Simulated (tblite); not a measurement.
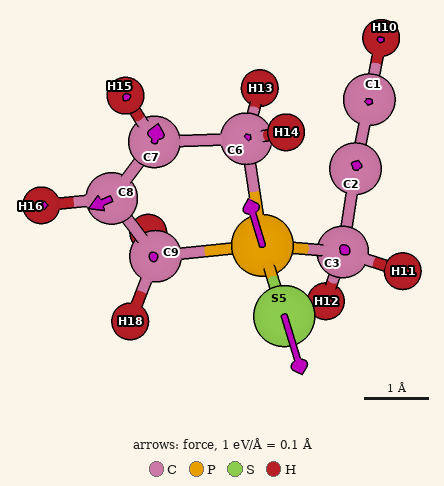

Starting geometry of C7H9PS with the computed forces as purple arrows. The picture is a ball-and-stick view, seen at a tilt.

These are results of GFN2-xTB geometry optimisation, gas phase in tblite, not measurements. 

What follows when this structure is relaxed?

Answer. It isn't relaxed: the largest force vector, on the S atom, is 14.38 eV/Å. The final displacements have little in common with the starting forces (cosine between the two patterns 0.06). The atom that moves furthest after the best rigid fit is an H atom (1.36 Å). By element the largest moves are H 1.36 Å, C 0.92 Å, S 0.69 Å, P 0.31 Å. Near-neighbour distances that change, for instance: P–S 1.721 → 1.937 Å, C–P 1.786 → 1.859 Å, C–H 1.128 → 1.079 Å, C–C 1.276 → 1.322 Å. Among the angles between lasting bonds that change: C–P–C 114.9° → 105.5°, C–P–C 114.2° → 105.5°, S–P–C 110.7° → 117.2°. Among other motions, torsion angles change about C–P by about 30°, C–P by about 25°, C–P by about 25°. After 85 geometry steps the energy has fallen by 1.819 eV.

Cost: the GFN2-xTB geometry optimisation behind this (18 atoms in its input) took 0.76 s of wall time on one thread of Arm Neoverse V1, with a peak memory of 0.18 GiB. The host was shared with other jobs, which can slow a run.
